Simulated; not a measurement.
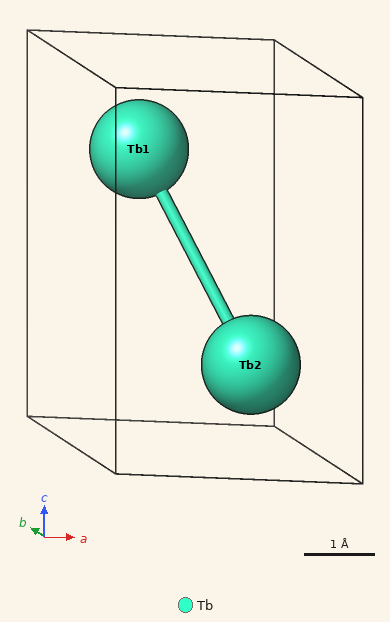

Figure 1. The input geometry (ball-and-stick view of the cell of the calculation, seen slightly off an axis; atoms are numbered from 1 in the order of the input).

Run report: Tb, single-point calculation

System: Tb (P6₃/mmc, 2 atoms in the cell).
Method: DFT r2SCAN, scalar-relativistic, plane waves, PAW.

The run did not end well. It belongs to a series of runs on one base structure; here: no spin polarisation. Figures and captions count atoms from 1; the log counts them from 0 in places.

**Input file**
```yaml
crystal:
  lattice:
    - [3.6201600768, 0.0, 0.0]
    - [-1.8100800384, 3.1351505923, 0.0]
    - [0.0, 0.0, 5.7634000279]
  atoms:
    - { symbol: Tb, position: [0.3333333333, 0.6666666667, 0.75] }
    - { symbol: Tb, position: [0.6666666667, 0.3333333333, 0.25] }
basis:
  ecutwfc: 600
  ecutrho_ratio: 5
kpoints:
  mp_grid: { grid: [14, 14, 8] }
hamiltonian:
  xc: r2scan
scf:
  occupations: { method: gaussian, width: 0.05 }
output:
  forces: true
  stress: true
  eigenvalues: true
```

Run on 2 threads of an x86-64 CPU, shared host.

**Output**
```
band count auto-derived: 30 (N_el = 38.0; filled up to band 19; 23 by the electrons, moments and atoms)
Engine: dft, x86_64-unknown-linux-gnu
Pseudopotentials: kind: paw
Pseudopotential: Tb, paw, valence charge 19, recommended cutoff 500 eV (meta_gga), Tb.paw
Functional definition: r2SCAN
  parameter k0 = 0.174
  parameter k1 = 0.065
  parameter a1 = 4.9479
  exchange = r2scan_x(k0 = k0, k1 = k1, a1 = a1)
  correlation = r2scan_c
Crystal: 2 atoms, lattice volume = 65.413 Å³
Basis set: ecut = 600 eV, 2189 PW (Γ), exchange–correlation on 144×144×216 points (64 copies of the dense FFT grid, shifted against one another)
Bands: 30, of which v1, the nominal top of the filled ones, is band 19 counted from 1 (18 counted from 0)
Symmetry: 24 space group operations
Space group: P63/mmc (ITA 194), of the structure as read, at distance tolerance 4.0e-5 Å
k-points: 120 of 1568
Non-local potential: Tb, projectors of the file, l = 0: 3, l = 1: 2, l = 2: 2, l = 3: 3
PAW form: soft (Blöchl's): semilocal exchange-correlation on the pseudo side does not see the compensation charge
PAW frozen core: Tb, regenerated for the run's functional (the file was generated under x = pbe(κ = 0.804, μ = 0.2195149727645171), c = pbe(β = 0.06672455060314922))
PAW one-centre angular grid: Tb, 2702 points (default); XC on 160 Gauss nodes
Initial density: superposition of atomic densities (chi_scale 0.1, normalization cell)
Initial wavefunctions: pseudopotential atomic-orbital guess
Functional: x = r2scan, c = r2scan; τ floored in thin density (d = 2e-4 eV/Å³)
iter 1 solved again at ethr=1.29e-3 eV; its pass at ethr=3.10e-3 eV (dr2=4.91e-1 eV) is discarded
SCF iter   1: F=—  HF=-19897.033985 eV  |F-HF|=—  |Δ(HF+E_count)|=         —  Δρ=2.86e-2  dr2=3.76e-1  dr2_τ=1.13e-2  ethr=1.29e-3  ⟨swp⟩=1.1  Hψ=17210  notcnv=0
preconditioner: auto → Kerker (q_TF=auto, 2.492 Å⁻¹)  [metal: Δε(μ)=0.001 eV  Ē_g=9.147 eV  σ=0.050 eV  W_gap=0.01  n_scr=22 (ndim 8)  ℏωp=26.8 eV  f_vac=0.000  D(μ)=88.22/eV (n_scr^D=4150)]
SCF iter   2: F=—  HF=-19897.581638 eV  |F-HF|=—  |Δ(HF+E_count)|=   5.48e-1  Δρ=6.13e-3  dr2=2.43e-2  dr2_τ=2.68e-3  ethr=9.89e-4  ⟨swp⟩=3.5  Hψ=7307  notcnv=0
SCF iter   3: F=—  HF=-19897.304166 eV  |F-HF|=—  |Δ(HF+E_count)|=   2.77e-1  Δρ=5.28e-3  dr2=1.96e-2  dr2_τ=3.16e-4  ethr=6.40e-5  ⟨swp⟩=3.0  Hψ=7850  notcnv=0  defer=168
SCF iter   4: F=—  HF=-19897.383056 eV  |F-HF|=—  |Δ(HF+E_count)|=   7.89e-2  Δρ=3.41e-3  dr2=6.12e-3  dr2_τ=5.46e-5  ethr=5.16e-5  ⟨swp⟩=3.0  Hψ=6250  notcnv=0  defer=168
SCF iter   5: F=—  HF=-19897.323327 eV  |F-HF|=—  |Δ(HF+E_count)|=   5.97e-2  Δρ=4.31e-3  dr2=8.24e-3  dr2_τ=2.48e-5  ethr=1.61e-5  ⟨swp⟩=2.6  Hψ=6507  notcnv=0  defer=168
SCF iter   6: F=—  HF=-19897.213615 eV  |F-HF|=—  |Δ(HF+E_count)|=         —  Δρ=4.27e-2  dr2=1.69e-1  dr2_τ=2.79e-2  ethr=1.61e-5  ⟨swp⟩=2.1  Hψ=7041  notcnv=0  defer=168
Mixer restart at iter 6: flushing history
SCF iter   7: F=—  HF=-19900.957783 eV  |F-HF|=—  |Δ(HF+E_count)|=    3.74e0  Δρ=1.16e-2  dr2=3.07e-2  dr2_τ=7.38e-4  ethr=1.61e-5  ⟨swp⟩=3.9  Hψ=11159  notcnv=0  defer=168
SCF iter   8: F=—  HF=-19900.904105 eV  |F-HF|=—  |Δ(HF+E_count)|=   5.37e-2  Δρ=5.85e-3  dr2=1.25e-2  dr2_τ=1.15e-3  ethr=1.61e-5  ⟨swp⟩=3.5  Hψ=10704  notcnv=0  defer=227
SCF iter   9: F=—  HF=-19900.996572 eV  |F-HF|=—  |Δ(HF+E_count)|=   9.25e-2  Δρ=3.36e-3  dr2=7.35e-3  dr2_τ=2.23e-5  ethr=1.61e-5  ⟨swp⟩=3.5  Hψ=8700  notcnv=0  defer=227
SCF iter  10: F=—  HF=-19900.912145 eV  |F-HF|=—  |Δ(HF+E_count)|=   8.44e-2  Δρ=1.36e-3  dr2=1.57e-3  dr2_τ=5.05e-5  ethr=1.61e-5  ⟨swp⟩=2.2  Hψ=7706  notcnv=0  defer=205
SCF iter  11: F=—  HF=-19900.904877 eV  |F-HF|=—  |Δ(HF+E_count)|=   7.27e-3  Δρ=5.62e-4  dr2=2.87e-4  dr2_τ=2.68e-6  ethr=4.14e-6  ⟨swp⟩=2.1  Hψ=5956  notcnv=0  defer=205
SCF iter  12: F=—  HF=-19900.903340 eV  |F-HF|=—  |Δ(HF+E_count)|=         —  Δρ=1.32e-4  dr2=1.32e-5  dr2_τ=1.49e-7  ethr=7.55e-7  ⟨swp⟩=2.0  Hψ=6042  notcnv=0  defer=205
Mixer restart at iter 12: flushing history
SCF iter  13: F=—  HF=-19900.903296 eV  |F-HF|=—  |Δ(HF+E_count)|=   4.40e-5  Δρ=6.94e-5  dr2=4.15e-6  dr2_τ=1.39e-7  ethr=3.49e-8  ⟨swp⟩=2.0  Hψ=5725  notcnv=0  defer=205
SCF iter  14: F=—  HF=-19900.903306 eV  |F-HF|=—  |Δ(HF+E_count)|=   1.02e-5  Δρ=1.05e-4  dr2=6.64e-6  dr2_τ=1.71e-8  ethr=1.09e-8  ⟨swp⟩=2.0  Hψ=5691  notcnv=0  defer=205  recentre
SCF iter  15: F=—  HF=-19900.903279 eV  |F-HF|=—  |Δ(HF+E_count)|=   2.68e-5  Δρ=3.69e-5  dr2=1.30e-6  dr2_τ=9.13e-9  ethr=1.09e-8  ⟨swp⟩=2.9  Hψ=6265  notcnv=0  defer=205
SCF iter  16: F=—  HF=-19900.903271 eV  |F-HF|=—  |Δ(HF+E_count)|=   7.96e-6  Δρ=6.37e-6  dr2=2.14e-8  dr2_τ=1.74e-9  ethr=3.42e-9  ⟨swp⟩=2.0  Hψ=6002  notcnv=0  defer=205
SCF iter  17: F=-19900.903271 eV  HF=-19900.903271 eV  |F-HF|=1.11e-8  |Δ(HF+E_count)|=  5.53e-10  Δρ=4.86e-6  dr2=1.16e-8  dr2_τ=8.68e-11  ethr=5.64e-11  ⟨swp⟩=9.1  Hψ=16889  notcnv=0
SCF 1 converged in 17 iterations: F = -19900.903271 eV  dr2 = 1.16e-8
  greatest PAW one-centre occupation: 0.992 electrons in one spin orbital (limit 2), on the Tb atom at site 1 (counted from 0), in its partial waves of l = 0
Symmetry: 4 space group operations
k-points: 429 of 1568
iter 1 solved again at ethr=1.29e-3 eV; its pass at ethr=3.10e-3 eV (dr2=4.92e-1 eV) is discarded
SCF iter   1: F=-19896.842936 eV  HF=-19897.033982 eV  |F-HF|=1.91e-1  |Δ(HF+E_count)|=         —  Δρ=2.86e-2  dr2=3.76e-1  dr2_τ=1.13e-2  ethr=1.29e-3  ⟨swp⟩=1.1  Hψ=61276  notcnv=0
SCF iter   2: F=-19897.062888 eV  HF=-19897.581684 eV  |F-HF|=5.19e-1  |Δ(HF+E_count)|=   5.48e-1  Δρ=6.13e-3  dr2=2.43e-2  dr2_τ=2.69e-3  ethr=9.89e-4  ⟨swp⟩=3.6  Hψ=26195  notcnv=0
SCF iter   3: F=-19897.096980 eV  HF=-19897.304070 eV  |F-HF|=2.07e-1  |Δ(HF+E_count)|=   2.78e-1  Δρ=5.29e-3  dr2=1.96e-2  dr2_τ=3.16e-4  ethr=6.40e-5  ⟨swp⟩=3.1  Hψ=28228  notcnv=0  defer=579
SCF iter   4: F=-19897.124203 eV  HF=-19897.383030 eV  |F-HF|=2.59e-1  |Δ(HF+E_count)|=   7.90e-2  Δρ=3.41e-3  dr2=6.12e-3  dr2_τ=5.46e-5  ethr=5.17e-5  ⟨swp⟩=3.0  Hψ=22330  notcnv=0  defer=579
Step cancelled. What follows is not a result of the run: it is the report of the last solve that finished, which converged after 17 SCF iterations.
Free energy (F): -19900.903271 eV
Harris-Foulkes:  -19900.903271 eV  (|F-HF|=1.11e-8)
Internal energy: -19900.864620 eV  (E = F + TS)
E sigma→0 (E₀):  -19900.883945 eV
Entropy (-TS):   -0.038652 eV (-19.326 meV/atom)
Fermi energy:    12.044227 eV
--- Per-component energies (eV) ---
  E_band       = -19.138785
  E_kinetic    = 699.745099
  E_local      = -5779.600753  (includes V_loc(G=0)·N_el)
  E_nonlocal   = 1358.469418
  E_hartree    = 2350.683452
  E_xc         = -354.206857
  E_vxc        = -443.441127  (∫ρ·V_xc dr)
  E_paw        = -13482.610643  (= ΣΔE_a)
  E_vpaw       = -580.938768  (= ΣTr[D̂ρ^β])
  E_aug_tail   = -0.000001  (compensation charges beyond the density's cutoff)
  E_vtau       = 25.270176  (kinetic-family band-sum trace: ∫τ·v_τ [+ j·A + Jᵃ·Aᵃ] dr)
  E_ewald      = -4694.181987
  E_core_change = 0.837652  (= ΣΔE_core)
  E_smearing   = -0.038652  (= −TS)
  E_closure    = -0.000000  (closes the sum)
  Σ components = -19900.903271   (vs F -19900.903271, Δ=0.00e0)
--- Forces (eV/Å), atoms counted from 1 ---
  atom   1  Tb     0.00000000     0.00000000    -0.00000000
  atom   2  Tb     0.00000000    -0.00000000     0.00000000
  max |Σ_I F_I| component: 9.25e-18 eV/Å
--- Stress (GPa, compression-positive) ---
        1.783656       0.000000      -0.000000
       -0.000000       1.783656      -0.000000
       -0.000000      -0.000000       1.363895
  P = ⅓ Tr σ = 1.6437 GPa (16.437 kbar)
--- Band table (eV; the first three rows and the last of 120) ---
  k-point 0: bands = ["-33.5451", "-33.4672", "-10.6251", "-9.8145", "-9.8145", "-9.8060", "-9.7007", "-9.7007", "7.1473", "9.8512", "9.9754", "10.1501", "10.5556", "10.5628", "11.0423", "11.0423", "11.0885", "11.0885", "12.1122", "12.1122", "12.2040", "12.2040", "12.3984", "12.4911", "13.4720", "14.5289", "14.5289", "14.8246", "15.3066", "15.3066"]
  k-point 1: bands = ["-33.5422", "-33.4702", "-10.5963", "-9.8398", "-9.8102", "-9.8102", "-9.7051", "-9.7051", "7.2650", "9.8531", "9.9534", "10.0998", "10.5559", "10.5625", "11.0447", "11.0447", "11.0875", "11.0875", "12.1172", "12.1172", "12.2045", "12.2045", "12.4040", "12.4755", "13.3799", "14.4608", "14.4608", "14.6949", "15.1983", "15.1983"]
  k-point 2: bands = ["-33.5338", "-33.4787", "-10.5132", "-9.9349", "-9.7980", "-9.7980", "-9.7175", "-9.7175", "7.6048", "9.8189", "9.8590", "9.9706", "10.5567", "10.5617", "11.0512", "11.0512", "11.0844", "11.0844", "12.1315", "12.1315", "12.2030", "12.2030", "12.4187", "12.4456", "13.2421", "14.3519", "14.3597", "14.3597", "14.9439", "14.9439"]
  k-point 119: bands = ["-33.4594", "-33.4594", "-10.3894", "-10.3894", "-10.1344", "-10.1344", "-9.8900", "-9.8900", "9.9736", "9.9736", "10.3767", "10.3767", "10.9482", "10.9482", "10.9924", "10.9924", "11.7536", "11.7536", "12.0663", "12.0663", "12.0976", "12.0976", "12.4172", "12.4172", "12.7095", "12.7095", "13.0305", "13.0305", "15.7559", "15.7559"]
End of that report.
Error: SIGTERM received: cancelled by the caller after 4 completed SCF iterations
```

**Outcome**

```tsv
quantity	value
outcome	stopped at the time limit
space group (tolerance 0.01 Å)	P6₃/mmc (194)
wall time	3.4 min (CPU time 6.5 min)
peak memory	1.3 GiB
```

**What went wrong**

The run was cut off by its time limit, so the output is incomplete.
